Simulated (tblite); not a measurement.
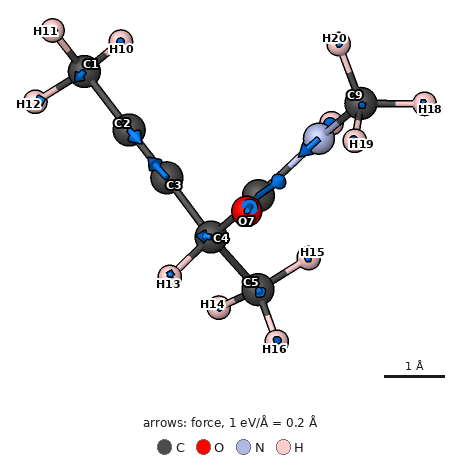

Starting geometry of C7H11NO with the computed forces as blue arrows. Style: ball-and-stick. Shown from a free direction.

Method: GFN2-xTB geometry optimisation, gas phase in tblite 0.8.0. 

**What follows when this structure is relaxed?**

It isn't relaxed: the largest force vector, on a C atom, is 5.56 eV/Å. The final displacements have little in common with the starting forces (cosine between the two patterns 0.16). An H atom moves most after the best rigid fit: 0.77 Å. Largest moves by element: H 0.77 Å, O 0.55 Å, N 0.34 Å, C 0.28 Å. Some distances before and after: C–N 1.431 → 1.349 Å, C–C 1.459 → 1.534 Å, C–O 1.272 → 1.212 Å, C–H 1.138 → 1.090 Å. Bond angles that change, for instance: C–C–N 125.7° → 113.6°, O–C–N 115.7° → 123.8°, C–C–C 114.2° → 108.6°. Among other motions, groups turn about C–C by about 20°. After 110 geometry steps the energy has fallen by 18.3 kcal/mol.

Time and hardware: the GFN2-xTB geometry optimisation behind this (20 atoms in its input) took 0.6 s (wall time) on one thread of Arm Neoverse V2, with a peak memory of 0.18 GiB. The host was shared with other jobs, which can slow a run.
